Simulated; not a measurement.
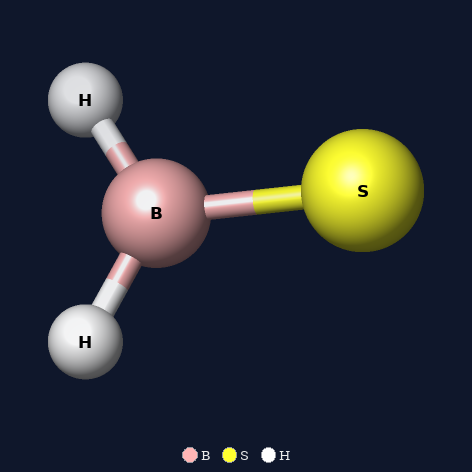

State: neutral, doublet. The computed structure is the end point of a PBE0-D4/def2-TZVP optimisation. No frequency run is at hand to confirm it as a minimum. Method: UHF-CCSD(T), frozen core/def2-TZVPP.

### Estimate the ⟨S²⟩ of the determinant.

0.767.

### Estimate the T1 diagnostic.

0.023.

The CCSD(T)/def2-TZVPP run behind this (4 atoms in its input) took 4.5 s of wall time on 2 threads of Intel Xeon 6975P-C. The host was shared, and the program was a development build.
